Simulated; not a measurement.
**SbSe2: single-point calculation**

System: SbSe2 (6 atoms in the cell).
Method: DFT, PBE, plane waves, PAW, no spin polarisation.

The structure was made by swapping elements on the sites of another compound; it need not be a known phase. Figures and captions count atoms from 1; the log counts them from 0 in places.

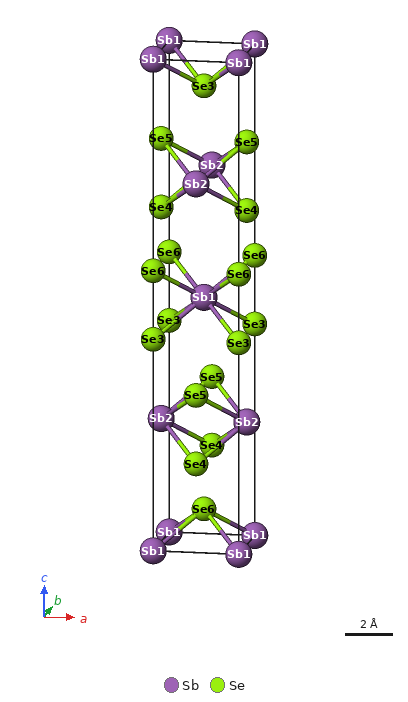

Figure 1. The structure as given in the input (ball-and-stick view of the cell 2 times as large as that of the calculation, set on its symmetry axes, seen slightly off an axis; atoms are numbered from 1 in the order of the input).

### Input
```yaml
crystal:
  lattice:
    - [-1.8736555986, 1.8736555986, 10.8468088604]
    - [1.8736555986, -1.8736555986, 10.8468088604]
    - [1.8736555986, 1.8736555986, -10.8468088604]
  atoms:
    - { symbol: Sb, position: [0.0, 0.0, 0.0] }
    - { symbol: Sb, position: [0.75, 0.25, 0.5] }
    - { symbol: Se, position: [0.4302877718, 0.4302877718, 0.0] }
    - { symbol: Se, position: [0.1802877718, 0.6802877718, 0.5] }
    - { symbol: Se, position: [0.3197122282, 0.8197122282, 0.5] }
    - { symbol: Se, position: [0.5697122282, 0.5697122282, 0.0] }
basis:
  ecutwfc: 420
kpoints:
  mp_grid: { grid: [14, 14, 14] }
hamiltonian:
  xc: pbe
scf:
  occupations: { method: gaussian, width: 0.1 }
  convergence: { dr2_threshold: 0.0001 }
output:
  forces: true
  eigenvalues: true
  stress: true
```

Run on 1 thread of Intel Xeon @ 2.60GHz (Ice Lake), 24 GiB of memory available, shared host.

Launch command:
```bash
dft run input.yaml --threads 1 --pin off --max-ram 2560MiB --backend cpu --events-out ev --progress --plain --runs-dir out
```

### The program's output
```
Warning: scf.convergence.dr2_threshold = 1e-4 eV is looser than this run's default, which is 1e-7 eV or tighter. The error in the forces grows as the threshold's square root, so leave the key out unless less accurate forces are enough
Warning: output.stress: scf.convergence.dr2_threshold = 1e-4 eV is looser than the 6e-10 eV advised for a printed stress (1e-10 eV for each atom of the cell: 6). What an SCF threshold leaves in a stress goes as its square root, and in the free energy as the threshold itself, and one threshold admits the most on a small cell: of the crystals measured, under no hybrid functional and no lock of the moments, on runs that ended without the residual-converged pass, on stresses that held no estimate of that error, the worst erred by over 100 MPa in a component at 1e-7 eV an atom and by under 5 at 1e-10. Set scf.convergence.dr2_threshold to 6e-10 eV or tighter. The threshold is an SCF's pass mark: one that does not reach it within its budget of iterations ends unconverged, or closes short of it on a stop that the run arms, and scf.convergence.dr2_threshold's page says what that costs each kind of run
basis.fft_grid_basis auto: the FFT boxes are laid along the combinations [[1, 0, 1], [0, 1, 1], [0, 0, 1]] of the cell's own vectors, 3.747, 3.747 and 11.166 Å long. The dense box has 27×27×75 points. Along the cell's own vectors, as sized, it would have 75×75×75, 7.72 times as many. Of the 16 symmetry operations that the crystal satisfies within crystal.symmetry.tolerance (time reversal apart; of a slab, those that keep its plane) the dense box along the cell's own vectors carries 16, and the one as laid loses 12 of those. basis.fft_grid_basis: typed keeps the cell's own vectors: state it where this run's energies or levels are differenced outside the engine with another run's, or held beside a run that keeps those vectors.
Engine: dft, x86_64-unknown-linux-gnu
Pseudopotentials: kind: paw
Pseudopotential: Sb, paw, valence charge 15, recommended cutoff 420 eV (normal), Sb.paw
Pseudopotential: Se, paw, valence charge 16, recommended cutoff 420 eV (normal), Se.paw
Functional definition: PBE
  parameter kappa = 0.804
  parameter beta = 0.06672455060314922
  exchange = pbe_x(kappa = kappa, mu = beta*pi^2/3)
  correlation = pbe_c(beta = beta)
Crystal: 6 atoms, lattice volume = 152.315 Å³
Basis set: ecut = 420 eV, 2969 PW (Γ), FFT grids on a1+a3, a2+a3, a3, exchange–correlation on 54×54×150 points (8 copies of the dense FFT grid, shifted against one another)
Bands: 57, of which v1, the nominal top of the filled ones, is band 47 counted from 1 (46 counted from 0)
Symmetry: 16 space group operations
Space group: I41/amd (ITA 141), of the structure as read, at distance tolerance 5.3e-5 Å
k-points: 244 of 2744
Non-local potential: Sb, projectors of the file, l = 0: 2, l = 1: 2, l = 2: 2, l = 3: 2
Non-local potential: Se, projectors of the file, l = 0: 2, l = 1: 2, l = 2: 3, l = 3: 1
PAW form: soft (Blöchl's): semilocal exchange-correlation on the pseudo side does not see the compensation charge
PAW one-centre angular grid: Sb, 590 points (default); XC on 64 Gauss nodes
PAW one-centre angular grid: Se, 590 points (default); XC on 64 Gauss nodes
Initial density: superposition of atomic densities (neutral atoms: chi_scale 0, normalization atom), corrected by the library's trained network
Initial wavefunctions: pseudopotential atomic-orbital guess
Functional: x = pbe(κ = 0.804, μ = 0.2195149727645171), c = pbe(β = 0.06672455060314922)
SCF iter   1: F=—  HF=-34844.528069 eV  |F-HF|=—  |Δ(HF+E_count)|=         —  Δρ=2.45e-3  dr2=1.16e-2  ethr=1.77e-3  ⟨swp⟩=9.1  Hψ=55252  notcnv=0  defer=17
preconditioner: auto → LDOS  [metal: Δε(μ)=0.002 eV  Ē_g=9.233 eV  σ=0.100 eV  W_gap=0.01  n_scr=44 (ndim 8)  ℏωp=17.5 eV  f_vac=0.045  D(μ)=2.86/eV (n_scr^D=14)  β→1.0]
SCF iter   2: F=—  HF=-34844.527215 eV  |F-HF|=—  |Δ(HF+E_count)|=   8.54e-4  Δρ=1.17e-3  dr2=5.60e-3  ethr=1.23e-5  ⟨swp⟩=2.8  Hψ=27417  notcnv=0  defer=49
SCF iter   3: F=—  HF=-34844.525798 eV  |F-HF|=—  |Δ(HF+E_count)|=   1.42e-3  Δρ=2.71e-4  dr2=1.92e-4  ethr=5.96e-6  ⟨swp⟩=2.0  Hψ=16740  notcnv=0  defer=49
iter 4 did not close the SCF: its close was put off for the readings that it lacked (scf_convergence_deferred on its scf_iter line)
SCF iter   4: F=-34844.525802 eV  HF=-34844.525796 eV  |F-HF|=5.70e-6  |Δ(HF+E_count)|=   2.26e-6  Δρ=6.62e-5  dr2=4.22e-6  ethr=2.05e-7  ⟨swp⟩=2.0  Hψ=17974  notcnv=0  defer=49
iter 5 did not close the SCF: its close was put off for the readings that it lacked (scf_convergence_deferred on its scf_iter line)
SCF iter   5: F=-34844.525803 eV  HF=-34844.525803 eV  |F-HF|=2.18e-7  |Δ(HF+E_count)|=   7.06e-6  Δρ=1.31e-5  dr2=4.37e-7  ethr=4.48e-9  ⟨swp⟩=2.1  Hψ=18190  notcnv=0  defer=49
SCF iter   6: F=-34844.525803 eV  HF=-34844.525803 eV  |F-HF|=5.03e-9  |Δ(HF+E_count)|=   1.02e-8  Δρ=3.01e-6  dr2=1.40e-8  ethr=4.64e-10  ⟨swp⟩=6.4  Hψ=50778  notcnv=0
SCF 1 converged in 6 iterations: F = -34844.525803 eV  dr2 = 1.40e-8
  greatest PAW one-centre occupation: 1.000 electrons in one spin orbital (limit 2), on the Se atom at site 4 (counted from 0), in its partial waves of l = 2
SCF converged after 6 iterations
Free energy (F): -34844.525803 eV
Harris-Foulkes:  -34844.525803 eV  (|F-HF|=5.03e-9)
Internal energy: -34844.511185 eV  (E = F + TS)
E sigma→0 (E₀):  -34844.518494 eV
Entropy (-TS):   -0.014618 eV (-2.436 meV/atom)
Fermi energy:    9.457454 eV
--- Per-component energies (eV) ---
  E_band       = -1816.781038
  E_kinetic    = 880.497872
  E_local      = -12457.043115  (includes V_loc(G=0)·N_el)
  E_nonlocal   = -1658.464667
  E_hartree    = 6054.859762
  E_xc         = -691.534484
  E_vxc        = -582.053940  (∫ρ·V_xc dr)
  E_paw        = -16793.422507  (= ΣΔE_a)
  E_vpaw       = -109.427870  (= ΣTr[D̂ρ^β])
  E_aug_tail   = -0.002356  (compensation charges beyond the density's cutoff)
  E_ewald      = -10179.401690
  E_smearing   = -0.014618  (= −TS)
  E_closure    = -0.000000  (closes the sum)
  Σ components = -34844.525803   (vs F -34844.525803, Δ=0.00e0)
--- Forces (eV/Å), atoms counted from 1 ---
  atom   1  Sb     0.00000000    -0.00000000     0.00000000
  atom   2  Sb     0.00000000     0.00000000    -0.00000000
  atom   3  Se     0.00000000    -0.00000000    -0.00183002
  atom   4  Se     0.00000000     0.00000000    -0.00183002
  atom   5  Se    -0.00000000    -0.00000000     0.00183002
  atom   6  Se    -0.00000000     0.00000000     0.00183002
  max |Σ_I F_I| component: 2.60e-18 eV/Å
--- Stress (GPa, compression-positive) ---
       -0.014118      -0.000000       0.000000
       -0.000000      -0.014118      -0.000000
        0.000000      -0.000000      -0.025513
  P = ⅓ Tr σ = -0.0179 GPa (-0.179 kbar)
--- Band table (eV; the first three rows and the last of 244) ---
  k-point 0: bands = ["-38.4079", "-38.4073", "-38.4023", "-38.4016", "-38.3956", "-38.3956", "-38.3885", "-38.3885", "-38.3675", "-38.3675", "-38.3661", "-38.3661", "-38.3102", "-38.3101", "-38.3094", "-38.3093", "-38.3084", "-38.3084", "-38.3070", "-38.3069", "-20.2465", "-20.2465", "-20.2168", "-20.2168", "-20.1928", "-20.1927", "-20.1864", "-20.1864", "-20.1864", "-20.1864", "-5.2676", "-4.5588", "-3.9576", "-2.5628", "0.7053", "1.6263", "5.8211", "6.5255", "6.5255", "6.6714", "6.6714", "7.1276", "8.4638", "8.5577", "8.5733", "8.5733", "8.8172", "8.8172", "9.6384", "12.1222", "12.9356", "12.9356", "13.2822", "13.2822", "13.3506", "13.5332", "14.8329"]
  k-point 1: bands = ["-38.4079", "-38.4073", "-38.4023", "-38.4016", "-38.3955", "-38.3955", "-38.3886", "-38.3886", "-38.3675", "-38.3675", "-38.3661", "-38.3661", "-38.3102", "-38.3101", "-38.3094", "-38.3093", "-38.3083", "-38.3083", "-38.3069", "-38.3069", "-20.2449", "-20.2449", "-20.2175", "-20.2175", "-20.1922", "-20.1921", "-20.1868", "-20.1867", "-20.1867", "-20.1867", "-5.1926", "-4.4836", "-3.9038", "-2.5318", "0.6757", "1.4435", "5.2465", "6.2548", "6.3918", "6.7133", "7.2409", "7.4115", "7.6656", "7.9876", "8.0513", "8.7515", "8.9540", "9.5746", "10.4989", "12.0573", "12.5576", "12.7045", "12.7455", "13.0211", "13.9590", "14.1190", "15.0763"]
  k-point 2: bands = ["-38.4079", "-38.4073", "-38.4023", "-38.4016", "-38.3952", "-38.3952", "-38.3888", "-38.3888", "-38.3675", "-38.3675", "-38.3662", "-38.3662", "-38.3103", "-38.3101", "-38.3095", "-38.3094", "-38.3081", "-38.3081", "-38.3068", "-38.3068", "-20.2405", "-20.2405", "-20.2194", "-20.2194", "-20.1904", "-20.1903", "-20.1877", "-20.1877", "-20.1875", "-20.1875", "-4.9749", "-4.2683", "-3.7495", "-2.4501", "0.5849", "1.0265", "4.7045", "5.6678", "5.8142", "6.9034", "7.0072", "7.1256", "7.4899", "7.5170", "7.8520", "9.1386", "9.1520", "10.5012", "11.4670", "11.5474", "11.7000", "11.7712", "12.7299", "12.7992", "15.1112", "15.3030", "15.4768"]
  k-point 243: bands = ["-38.4076", "-38.4076", "-38.4019", "-38.4019", "-38.3956", "-38.3956", "-38.3885", "-38.3885", "-38.3675", "-38.3675", "-38.3661", "-38.3661", "-38.3102", "-38.3102", "-38.3093", "-38.3093", "-38.3084", "-38.3084", "-38.3069", "-38.3069", "-20.2465", "-20.2465", "-20.2168", "-20.2168", "-20.1927", "-20.1927", "-20.1864", "-20.1864", "-20.1864", "-20.1864", "-5.0308", "-5.0308", "-3.1881", "-3.1881", "1.2194", "1.2194", "6.2640", "6.2640", "6.3625", "6.3625", "6.9909", "6.9909", "7.9919", "7.9919", "8.6006", "8.6006", "9.3410", "9.3410", "10.9475", "10.9475", "12.5267", "12.5267", "13.2431", "13.2431", "13.5857", "13.5857", "16.1504"]
```

### Results in brief

```json
{"quantity": "outcome", "value": "converged"}
{"quantity": "space group (tolerance 0.01 Å)", "value": "I4₁/amd (141)"}
{"quantity": "electrons treated", "value": "94"}
{"quantity": "free energy", "value": "−34844.5258 eV"}
{"quantity": "Fermi energy", "value": "9.457 eV"}
{"quantity": "gap on the k-point mesh", "value": "none (metallic)"}
{"quantity": "pressure", "value": "−0.02 GPa"}
{"quantity": "largest force (length of the vector)", "value": "0.002 eV/Å"}
{"quantity": "wall time", "value": "79 s"}
{"quantity": "peak memory", "value": "1.4 GiB"}
```

### Notes

Settings chosen away from the usual ones: scf.convergence.dr2_threshold set to 0.0001. These settings are looser than, or depart from, a standard set-up, so the numbers are not reference values for this system. Warnings of the run: the SCF threshold is loose for the printed forces; the SCF threshold is looser than advised for the printed stress.
